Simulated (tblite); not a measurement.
# CH4OZn (ZnMe(OH)) at GFN2-xTB

What is the electronic atomisation energy of CH4OZn (ZnMe(OH)) at GFN2-xTB? Input form: a Python script.

Program for the calculation: tblite 0.8.0.

18 further runs of the same task are left out: 18 set aside as unsound or not needed.

## (1) The molecule

CH4OZn has 7 atoms, charge 0, and is taken as a singlet. SMILES: `[CH3][Zn][OH]`. Geometry: a GFN2-xTB relaxation, a rough one for these elements and not checked as a minimum.

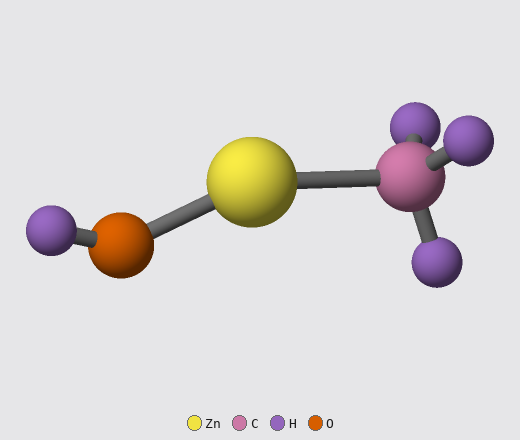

The structure, seen from a chosen angle (zinc yellow, carbon pink, hydrogen purple, oxygen orange).

## (2) Energy and gradient at GFN2-xTB

xtb_job.py

```python
import json
import numpy as np
from tblite.interface import Calculator

symbols = ["Zn", "C", "H", "H", "H", "O", "H"]
numbers = np.array([30, 6, 1, 1, 1, 8, 1])
positions = np.array([  # bohr
    [0.535511, -0.450057, -1.270255],
    [-0.076798, 0.147418, 2.392639],
    [1.649145, 0.203864, 3.487546],
    [-1.276888, -1.309977, 3.183111],
    [-1.030430, 1.948686, 2.606443],
    [-0.224688, -0.002891, -4.404895],
    [0.424187, -0.537022, -5.994570],
])

calculator = Calculator("GFN2-xTB", numbers, positions, charge=0, uhf=0)
calculator.set("verbosity", 0)
calculator.set("accuracy", 0.1)
calculator.add("spin-polarization", 1.0)
wfn = calculator.singlepoint()

print(f"Total energy: {wfn.get('energy') * 2625.4996:.8f} kJ/mol")
eps = np.atleast_2d(wfn.get("orbital-energies")) * 27.211386
occ = np.atleast_2d(wfn.get("orbital-occupations"))
filled = occ.sum(axis=0) if eps.shape[0] == 1 else occ[0]
homo = np.nonzero(filled > 0.5)[0].max()
print("  MO   occupation   energy/eV")
for i in range(max(0, homo - 4), min(eps.shape[1], homo + 5)):
    print(f"{i + 1:4d} {filled[i]:10.4f} {eps[0, i]:12.4f}")
mu = wfn.get("dipole") * 2.541746
print(f"dipole: {np.linalg.norm(mu):.4f} D, components " + " ".join(f"{c:.4f}" for c in mu))
q = wfn.get("charges")
g = wfn.get("gradient")
print("atom     charge      dE/dx        dE/dy        dE/dz   (Eh/bohr)")
for i, s in enumerate(symbols):
    print(f"{s:<2}{i + 1:<3} {q[i]:9.4f} {g[i, 0]:12.7f} {g[i, 1]:12.7f} {g[i, 2]:12.7f}")
print(f"gradient norm {np.linalg.norm(g):.6f} Eh/bohr")
out = {k: np.asarray(wfn.get(k)).tolist() for k in ("energy", "gradient", "charges", "dipole", "orbital-energies", "orbital-occupations")}
out.update(symbols=symbols, positions=(positions * 0.529177210903).tolist())
json.dump(out, open("results.json", "w"))
```

Command:

```
$ python xtb_job.py
```

The program printed:

```text
Total energy: -23013.94697108 kJ/mol
  MO   occupation   energy/eV
   4     1.0000     -13.0791
   5     1.0000     -13.0706
   6     1.0000     -12.3732
   7     1.0000     -11.3075
   8     1.0000     -10.9346
   9     0.0000      -6.2769
  10     0.0000      -1.4273
  11     0.0000      -0.4491
  12     0.0000       3.7949
dipole: 2.0387 D, components 1.3530 -0.9522 1.1913
atom     charge      dE/dx        dE/dy        dE/dz   (Eh/bohr)
Zn1      0.2962    0.0000160   -0.0000215    0.0003043
C 2     -0.1810   -0.0001108    0.0000767   -0.0001282
H 3      0.0602    0.0000662   -0.0000465   -0.0000209
H 4      0.0612    0.0000353   -0.0000258   -0.0000132
H 5      0.0630   -0.0000021    0.0000160    0.0000073
O 6     -0.5883    0.0001747   -0.0001732   -0.0004217
H 7      0.2888   -0.0001794    0.0001743    0.0002725
gradient norm 0.000716 Eh/bohr
```

Wall time 0.31 s (1 thread of Intel Xeon at 2.70GHz, shared host).

## (3) The C atom: a single-point energy at GFN2-xTB

job.py

```python
# GFN2-xTB single point
import json
import numpy as np
from tblite.interface import Calculator

symbols = ["C"]
numbers = np.array([6])
positions = np.array([
    [0.000000, 0.000000, 0.000000],
]) / 0.5291772  # angstrom to bohr

calc = Calculator("GFN2-xTB", numbers, positions, charge=0, uhf=2)
calc.set("accuracy", 0.1)
calc.add("spin-polarization", 1.0)
result = calc.singlepoint()

print(f"E(total): {result.get('energy'):.8f} Eh")
eps = np.atleast_2d(result.get("orbital-energies")) * 27.211386
occ = np.atleast_2d(result.get("orbital-occupations"))
filled = occ.sum(axis=0) if eps.shape[0] == 1 else occ[0]
homo = np.nonzero(filled > 0.5)[0].max()
print("  MO   occupation   energy/eV")
for i in range(max(0, homo - 4), min(eps.shape[1], homo + 5)):
    print(f"{i + 1:4d} {filled[i]:10.4f} {eps[0, i]:12.4f}")
mu = result.get("dipole") * 2.541746
print(f"Dipole moment: {np.linalg.norm(mu):.4f} D, components " + " ".join(f"{c:.4f}" for c in mu))
q = result.get("charges")
print("Charges:", " ".join(f"{s}{i + 1}={c:+.4f}" for i, (s, c) in enumerate(zip(symbols, q))))
out = {k: np.asarray(result.get(k)).tolist() for k in ("energy", "gradient", "charges", "dipole", "orbital-energies", "orbital-occupations")}
out.update(symbols=symbols, positions=(positions * 0.529177210903).tolist())
json.dump(out, open("results.json", "w"))
```

Run the same way, it converges to -1.83865 Eh (log not shown).

## (4) The H atom: the energy at GFN2-xTB

molecule.xyz

```xyz
1
start geometry
H      0.000000     0.000000     0.000000
```

script.py

```python
import json
import numpy as np
from tblite.interface import Calculator
from tblite.interface import symbols_to_numbers

symbols = list(map(str, np.loadtxt("molecule.xyz", skiprows=2, usecols=0, dtype=str, ndmin=1)))
numbers = np.array(symbols_to_numbers(symbols))
positions = np.loadtxt("molecule.xyz", skiprows=2, usecols=(1, 2, 3), ndmin=2) / 0.5291772

xtb = Calculator("GFN2-xTB", numbers, positions, charge=0, uhf=1)
xtb.set("verbosity", 0)
xtb.set("accuracy", 0.1)
xtb.add("spin-polarization", 1.0)
res = xtb.singlepoint()

print(f"E(total): {res.get('energy'):.8f} Eh")
eps = np.atleast_2d(res.get("orbital-energies")) * 27.211386
occ = np.atleast_2d(res.get("orbital-occupations"))
filled = occ.sum(axis=0) if eps.shape[0] == 1 else occ[0]
homo = np.nonzero(filled > 0.5)[0].max()
print("  MO   occupation   energy/eV")
for i in range(max(0, homo - 4), min(eps.shape[1], homo + 5)):
    print(f"{i + 1:4d} {filled[i]:10.4f} {eps[0, i]:12.4f}")
mu = res.get("dipole") * 2.541746
print(f"dipole: {np.linalg.norm(mu):.4f} D, components " + " ".join(f"{c:.4f}" for c in mu))
q = res.get("charges")
print("Charges:", " ".join(f"{s}{i + 1}={c:+.4f}" for i, (s, c) in enumerate(zip(symbols, q))))
out = {k: np.asarray(res.get(k)).tolist() for k in ("energy", "gradient", "charges", "dipole", "orbital-energies", "orbital-occupations")}
out.update(symbols=symbols, positions=(positions * 0.529177210903).tolist())
json.dump(out, open("results.json", "w"))
```

Run the same way, it converges to -0.42930 Eh (log not shown).

## (5) The O atom: the energy at GFN2-xTB

geom.xyz

```xyz
1
start geometry
O      0.000000     0.000000     0.000000
```

run.py

```python
import json
import numpy as np
from tblite.interface import Calculator
from tblite.interface import symbols_to_numbers

symbols = list(map(str, np.loadtxt("geom.xyz", skiprows=2, usecols=0, dtype=str, ndmin=1)))
numbers = np.array(symbols_to_numbers(symbols))
positions = np.loadtxt("geom.xyz", skiprows=2, usecols=(1, 2, 3), ndmin=2) / 0.5291772

xtb = Calculator("GFN2-xTB", numbers, positions, charge=0, uhf=2)
xtb.set("verbosity", 0)
xtb.set("accuracy", 0.1)
xtb.add("spin-polarization", 1.0)
result = xtb.singlepoint()

print(f"total energy: {result.get('energy') * 627.5095:.8f} kcal/mol")
eps = np.atleast_2d(result.get("orbital-energies")) * 27.211386
occ = np.atleast_2d(result.get("orbital-occupations"))
filled = occ.sum(axis=0) if eps.shape[0] == 1 else occ[0]
homo = np.nonzero(filled > 0.5)[0].max()
print("  MO   occupation   energy/eV")
for i in range(max(0, homo - 4), min(eps.shape[1], homo + 5)):
    print(f"{i + 1:4d} {filled[i]:10.4f} {eps[0, i]:12.4f}")
mu = result.get("dipole") * 2.541746
print(f"|mu|: {np.linalg.norm(mu):.4f} D, components " + " ".join(f"{c:.4f}" for c in mu))
q = result.get("charges")
print("Charges:", " ".join(f"{s}{i + 1}={c:+.4f}" for i, (s, c) in enumerate(zip(symbols, q))))
out = {k: np.asarray(result.get(k)).tolist() for k in ("energy", "gradient", "charges", "dipole", "orbital-energies", "orbital-occupations")}
out.update(symbols=symbols, positions=(positions * 0.529177210903).tolist())
json.dump(out, open("results.json", "w"))
```

Run the same way, it converges to -3.82331 Eh (log not shown).

## (6) The Zn atom: a single-point energy at GFN2-xTB

input.xyz

```xyz
1

Zn     0.000000     0.000000     0.000000
```

job.py

```python
import json
import numpy as np
from tblite.interface import Calculator
from tblite.interface import symbols_to_numbers

symbols = list(map(str, np.loadtxt("input.xyz", skiprows=2, usecols=0, dtype=str, ndmin=1)))
numbers = np.array(symbols_to_numbers(symbols))
positions = np.loadtxt("input.xyz", skiprows=2, usecols=(1, 2, 3), ndmin=2) / 0.5291772

xtb = Calculator("GFN2-xTB", numbers, positions, charge=0, uhf=0)
xtb.set("verbosity", 0)
xtb.set("accuracy", 0.1)
xtb.add("spin-polarization", 1.0)
res = xtb.singlepoint()

print(f"E(total): {res.get('energy') * 2625.4996:.8f} kJ/mol")
eps = np.atleast_2d(res.get("orbital-energies")) * 27.211386
occ = np.atleast_2d(res.get("orbital-occupations"))
filled = occ.sum(axis=0) if eps.shape[0] == 1 else occ[0]
homo = np.nonzero(filled > 0.5)[0].max()
print("  MO   occupation   energy/eV")
for i in range(max(0, homo - 4), min(eps.shape[1], homo + 5)):
    print(f"{i + 1:4d} {filled[i]:10.4f} {eps[0, i]:12.4f}")
mu = res.get("dipole") * 2.541746
print(f"Dipole moment: {np.linalg.norm(mu):.4f} D, components " + " ".join(f"{c:.4f}" for c in mu))
q = res.get("charges")
print("Charges:", " ".join(f"{s}{i + 1}={c:+.4f}" for i, (s, c) in enumerate(zip(symbols, q))))
out = {k: np.asarray(res.get(k)).tolist() for k in ("energy", "gradient", "charges", "dipole", "orbital-energies", "orbital-occupations")}
out.update(symbols=symbols, positions=(positions * 0.529177210903).tolist())
json.dump(out, open("results.json", "w"))
```

Run the same way, it converges to -0.52752 Eh (log not shown).

## (7) Summary of results

At GFN2-xTB:

| quantity | value |
| --- | --- |
| molecule: total energy | -8.76555 Eh |
| molecule: dipole moment | 2.04 D |
| molecule: HOMO energy | -10.93 eV |
| molecule: LUMO energy | -6.28 eV |
| molecule: HOMO–LUMO gap | 4.66 eV |
| molecule: largest force on an atom | 0.025 eV/Å |
| C atom: total energy | -1.83865 Eh |
| C atom: dipole moment | 0.00 D |
| C atom: HOMO energy (as the program lists it) | -14.11 eV |
| C atom: largest force on an atom | 0.000 eV/Å |
| H atom: total energy | -0.42930 Eh |
| H atom: dipole moment | 0.00 D |
| H atom: HOMO energy (as the program lists it) | -12.66 eV |
| H atom: largest force on an atom | 0.000 eV/Å |
| O atom: total energy | -3.82331 Eh |
| O atom: dipole moment | 0.00 D |
| O atom: HOMO energy (as the program lists it) | -17.02 eV |
| O atom: largest force on an atom | 0.000 eV/Å |
| Zn atom: total energy | -0.52752 Eh |
| Zn atom: dipole moment | 0.00 D |
| Zn atom: HOMO energy | -7.18 eV |
| Zn atom: LUMO energy | -0.99 eV |
| Zn atom: HOMO–LUMO gap | 6.19 eV |
| Zn atom: largest force on an atom | 0.000 eV/Å |
| electronic atomisation energy | 23.372 eV |

**Reading.** Taking the molecule apart into free atoms costs 23.37 eV (539 kcal/mol), before zero-point energy and without spin-orbit coupling. Tight-binding and semi-empirical models aren't fitted to free atoms, so this value can be far from the true one.
